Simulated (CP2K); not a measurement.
**N2H3 (hydrazinyl radical): UPBE0/TZV2P-MOLOPT-PBE0-GTH (core potential)**

Aim: the energy change on altering one bond length of N2H3 (hydrazinyl radical) at UPBE0/TZV2P-MOLOPT-PBE0-GTH (core potential), from 2 runs. 

The results are computed with CP2K 2026.2.

2 further runs of the same task are left out: 2 set aside as unsound or not needed.

### 1 Starting point

N2H3 has 5 atoms, charge 0, and is taken as a doublet. As SMILES, `[NH]N`. Geometry: relaxed at PBE0-D4/def2-TZVP. This is one conformer, not always the lowest.

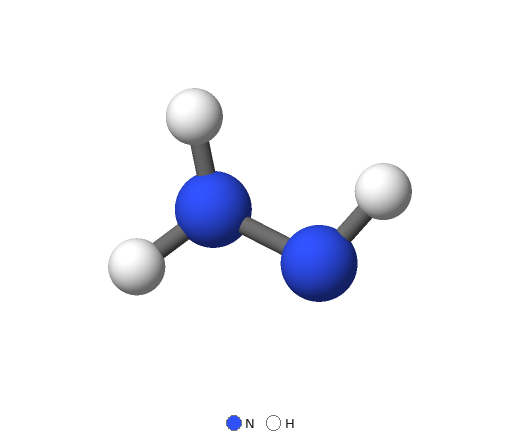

The structure, seen from a chosen angle (nitrogen blue, hydrogen white).

### 2 The energy at UPBE0/TZV2P-MOLOPT-PBE0-GTH (core potential)

calc.inp reads:

```
&FORCE_EVAL
    METHOD QUICKSTEP
    &DFT
        BASIS_SET_FILE_NAME BASIS_MOLOPT_UZH
        BASIS_SET_FILE_NAME BASIS_ADMM_UZH
        POTENTIAL_FILE_NAME POTENTIAL_UZH
        MULTIPLICITY 2
        LSD T
        &QS
            METHOD GPW
            EPS_DEFAULT 1.0E-10
        &END QS
        &MGRID
            CUTOFF 400
            REL_CUTOFF 50
            NGRIDS 4
        &END MGRID
        &POISSON
            PERIODIC NONE
            POISSON_SOLVER MULTIPOLE
        &END POISSON
        &SCF
            SCF_GUESS ATOMIC
            EPS_SCF 1.0E-06
            MAX_SCF 50
            &OT
                MINIMIZER DIIS
                PRECONDITIONER FULL_ALL
            &END OT
            &OUTER_SCF
                EPS_SCF 1.0E-06
                MAX_SCF 5
            &END OUTER_SCF
        &END SCF
        &XC
            &XC_FUNCTIONAL
                &PBE
                    SCALE_X 0.75
                    SCALE_C 1.0
                &END PBE
            &END XC_FUNCTIONAL
            &HF
                FRACTION 0.25
                &SCREENING
                    EPS_SCHWARZ 1.0E-09
                &END SCREENING
                &MEMORY
                    MAX_MEMORY 1050
                &END MEMORY
            &END HF
        &END XC
        &AUXILIARY_DENSITY_MATRIX_METHOD
            ADMM_TYPE ADMMS
            EXCH_CORRECTION_FUNC PBEX
        &END AUXILIARY_DENSITY_MATRIX_METHOD
        &PRINT
            &MOMENTS
                PERIODIC F
                REFERENCE COM
                MAX_MOMENT 1
            &END MOMENTS
            &MO_CUBES
                NLUMO 5
                NHOMO -1
                WRITE_CUBE F
            &END MO_CUBES
            &HIRSHFELD OFF
            &END HIRSHFELD
        &END PRINT
    &END DFT
    &SUBSYS
        &CELL
            ABC 8.8 8.9 8.5
            PERIODIC NONE
        &END CELL
        &COORD
            N      4.347955     3.636885     4.618420
            N      4.406895     4.690545     3.795930
            H      5.295395     3.503485     4.975650
            H      3.504605     5.047235     3.524350
            H      5.122915     5.396515     3.907550
        &END COORD
        &KIND N
            BASIS_SET ORB TZV2P-MOLOPT-PBE0-GTH-q5
            BASIS_SET AUX_FIT admm-tzp-q5
            POTENTIAL GTH-PBE0-q5
        &END KIND
        &KIND H
            BASIS_SET ORB TZV2P-MOLOPT-PBE0-GTH-q1
            BASIS_SET AUX_FIT admm-tzp-q1
            POTENTIAL GTH-PBE0-q1
        &END KIND
    &END SUBSYS
&END FORCE_EVAL

&GLOBAL
    PROJECT calc
    RUN_TYPE ENERGY
    PRINT_LEVEL MEDIUM
&END GLOBAL
```

On the command line:

```sh
$ OMP_NUM_THREADS=1 cp2k.psmp -i calc.inp -o calc.out
```

Output:

```text
CP2K| version string:                                       CP2K version 2026.2
[...]
 GLOBAL| Method name                                                        CP2K
[...]
 GLOBAL| Run type                                                         ENERGY
[...]
 DFT| Spin unrestricted (spin-polarized) Kohn-Sham calculation               UKS
 DFT| Multiplicity                                                             2
[...]
 DFT| Charge                                                                   0
[...]
 FUNCTIONAL| PBE:
 QS| Method:                                                                 GPW
[...]
 QS| Density cutoff [a.u.]:                                                200.0
[...]
 QS| Relative density cutoff [a.u.]:                                        25.0
[...]
                             - Atoms:                                          5
[...]
                             - Spherical basis functions:                    100
[...]
 Number of electrons:                                                          7
[...]
     1 OT DIIS     0.15E+00    3.6     0.09926713       -19.9278752250 -1.99E+01
[...]
    21 OT DIIS     0.15E+00    3.4     0.00000047       -21.5858322509 -6.89E-10
  *** SCF run converged in    21 steps ***
[...]
  Overlap energy of the core charge distribution:               0.00000029085174
  Self energy of the core charge distribution:                -53.87655890933123
  Core Hamiltonian energy:                                     16.06718982463374
  Hartree energy:                                              22.32275416367286
  Exchange-correlation energy:                                 -4.68924554724057
  Hartree-Fock Exchange energy:                                -1.40997207352732
  Total energy:                                               -21.58583225094076
[...]
                     Mulliken Population Analysis
 #  Atom  Element  Kind  Atomic population (alpha,beta) Net charge  Spin moment
       1     N        1         2.996166     2.222947    -0.219113     0.773219
       2     N        1         2.642477     2.396519    -0.038995     0.245958
       3     H        2         0.453955     0.474173     0.071873    -0.020218
       4     H        2         0.446193     0.448673     0.105134    -0.002480
       5     H        2         0.461210     0.457689     0.081101     0.003521
 # Total charge and spin        7.000000     6.000000     0.000000     1.000000
[...]
  Dipole moment [Debye]
    X=  0.1174265E+01 Y=  0.2308046E+01 Z= -0.3650223E+00  Total=      2.6151896
[...]
 WARNING : did not converge in ot_eigensolver
 number of iterations          299  exceeded maximum
 current gradient / target gradient   2.3441833061173560E-003  /    1.0000000000000001E-005
[...]
 WARNING : did not converge in ot_eigensolver
 number of iterations          299  exceeded maximum
 current gradient / target gradient   3.2151599685023612E-003  /    1.0000000000000001E-005
[...]
 HOMO - LUMO gap [eV] :    7.262010
 ENERGY| Total FORCE_EVAL ( QS ) energy [hartree]            -21.585832250940761
[...]
```

Run time: 75 s. Hardware: 1 thread of Arm Neoverse V2, shared host; peak memory 0.87 GiB.

### 3 The distorted shape, same level

molecule.xyz reads:

```xyz
5

N     -0.205284    -1.134179     0.700811
N     -0.128660     0.235610    -0.368450
H      0.742156    -1.267579     1.058041
H     -1.030950     0.592300    -0.640030
H      0.587360     0.941580    -0.256830
```

molecule.inp reads:

```
&GLOBAL
    PROJECT_NAME molecule
    RUN_TYPE ENERGY
    PRINT_LEVEL MEDIUM
&END GLOBAL

&FORCE_EVAL
    METHOD QS
    &DFT
        BASIS_SET_FILE_NAME BASIS_MOLOPT_UZH
        BASIS_SET_FILE_NAME BASIS_ADMM_UZH
        POTENTIAL_FILE_NAME POTENTIAL_UZH
        CHARGE 0
        MULTIPLICITY 2
        LSD T
        ! Quickstep
        &QS
            METHOD GPW
            EPS_DEFAULT 1.0E-10
        &END QS
        ! plane-wave cutoff in Ry
        &MGRID
            CUTOFF 400
            REL_CUTOFF 50
            NGRIDS 4
        &END MGRID
        &POISSON
            PERIODIC NONE
            POISSON_SOLVER MULTIPOLE
        &END POISSON
        ! self-consistent field
        &SCF
            SCF_GUESS ATOMIC
            EPS_SCF 1.0E-06
            MAX_SCF 30
            &OT ON
                MINIMIZER DIIS
                PRECONDITIONER FULL_ALL
            &END OT
            &OUTER_SCF
                EPS_SCF 1.0E-06
                MAX_SCF 8
            &END OUTER_SCF
        &END SCF
        &XC
            &XC_FUNCTIONAL
                &PBE
                    SCALE_X 0.75
                    SCALE_C 1.0
                &END PBE
            &END XC_FUNCTIONAL
            &HF
                FRACTION 0.25
                &SCREENING
                    EPS_SCHWARZ 1.0E-09
                    SCREEN_ON_INITIAL_P F
                &END SCREENING
                &INTERACTION_POTENTIAL
                    POTENTIAL_TYPE COULOMB
                &END INTERACTION_POTENTIAL
                &MEMORY
                    MAX_MEMORY 1050
                &END MEMORY
            &END HF
        &END XC
        &AUXILIARY_DENSITY_MATRIX_METHOD
            ADMM_TYPE ADMMS
            EXCH_CORRECTION_FUNC PBEX
        &END AUXILIARY_DENSITY_MATRIX_METHOD
        &PRINT
            &MOMENTS
                PERIODIC F
                REFERENCE COM
                MAX_MOMENT 1
            &END MOMENTS
            &MO_CUBES
                NLUMO 3
                NHOMO -1
                WRITE_CUBE F
            &END MO_CUBES
            &HIRSHFELD OFF
            &END HIRSHFELD
        &END PRINT
    &END DFT
    ! atoms, cell and kinds
    &SUBSYS
        ! vacuum box
        &CELL
            ABC [angstrom] 8.8 9.2 8.7
            PERIODIC NONE
        &END CELL
        &TOPOLOGY
            COORD_FILE_NAME molecule.xyz
            COORD_FILE_FORMAT XYZ
            &CENTER_COORDINATES
            &END CENTER_COORDINATES
        &END TOPOLOGY
        &KIND N
            BASIS_SET ORB TZV2P-MOLOPT-PBE0-GTH-q5
            BASIS_SET AUX_FIT admm-tzp-q5
            POTENTIAL GTH-PBE0-q5
        &END KIND
        &KIND H
            BASIS_SET ORB TZV2P-MOLOPT-PBE0-GTH-q1
            BASIS_SET AUX_FIT admm-tzp-q1
            POTENTIAL GTH-PBE0-q1
        &END KIND
    &END SUBSYS
&END FORCE_EVAL
```

On the command line:

```sh
$ OMP_NUM_THREADS=1 cp2k.psmp -i molecule.inp -o molecule.out
```

Output, shortened:

```text
CP2K| version string:                                       CP2K version 2026.2
[...]
 GLOBAL| Method name                                                        CP2K
[...]
 GLOBAL| Run type                                                         ENERGY
[...]
 DFT| Spin unrestricted (spin-polarized) Kohn-Sham calculation               UKS
 DFT| Multiplicity                                                             2
[...]
 DFT| Charge                                                                   0
[...]
 FUNCTIONAL| PBE:
 QS| Method:                                                                 GPW
[...]
 QS| Density cutoff [a.u.]:                                                200.0
[...]
 QS| Relative density cutoff [a.u.]:                                        25.0
[...]
                             - Atoms:                                          5
[...]
                             - Spherical basis functions:                    100
[...]
 Number of electrons:                                                          7
[...]
     1 OT DIIS     0.15E+00    4.0     0.08170285       -20.3133188287 -2.03E+01
[...]
    25 OT DIIS     0.15E+00    3.7     0.00000076       -21.5211788920 -3.54E-10
  *** SCF run converged in    25 steps ***
[...]
  Overlap energy of the core charge distribution:               0.00000028779448
  Self energy of the core charge distribution:                -53.87655890933123
  Core Hamiltonian energy:                                     15.52700006933788
  Hartree energy:                                              22.75840834342544
  Exchange-correlation energy:                                 -4.56547851934998
  Hartree-Fock Exchange energy:                                -1.36455016383166
  Total energy:                                               -21.52117889195507
[...]
                     Mulliken Population Analysis
 #  Atom  Element  Kind  Atomic population (alpha,beta) Net charge  Spin moment
       1     N        1         3.020243     2.097216    -0.117459     0.923027
       2     N        1         2.659791     2.555189    -0.214980     0.104602
       3     H        2         0.436579     0.459611     0.103811    -0.023032
[...]
  Dipole moment [Debye]
    X=  0.1138962E+01 Y=  0.1601133E+01 Z=  0.2485464E+00  Total=      1.9805644
[...]
 HOMO - LUMO gap [eV] :    5.516949
 ENERGY| Total FORCE_EVAL ( QS ) energy [hartree]            -21.521178891955074
[...]
```

Run time: 98 s. Hardware: 1 thread of Arm Neoverse V2, shared host; peak memory 0.95 GiB.

### 4 Outcome

Level: UPBE0/TZV2P-MOLOPT-PBE0-GTH (core potential).

| quantity | value |
| --- | --- |
| first shape: total energy | -21.58583 Eh |
| first shape: dipole moment | 2.62 D |
| first shape: HOMO energy (highest over α and β) | -5.46 eV |
| first shape: LUMO energy (lowest over α and β) | -0.59 eV |
| first shape: ⟨S²⟩ | 0.755 |
| distorted shape: total energy | -21.52118 Eh |
| distorted shape: dipole moment | 1.98 D |
| distorted shape: HOMO energy (highest over α and β) | -7.06 eV |
| distorted shape: LUMO energy (lowest over α and β) | -2.08 eV |
| distorted shape: ⟨S²⟩ | 0.757 |
| energy change with the N1–N2 bond stretched from 1.338 to 1.739 Å | 1.759 eV |

**Reading.** With the N1–N2 bond stretched from 1.338 to 1.739 Å the energy rises by 1.76 eV (170 kJ/mol).
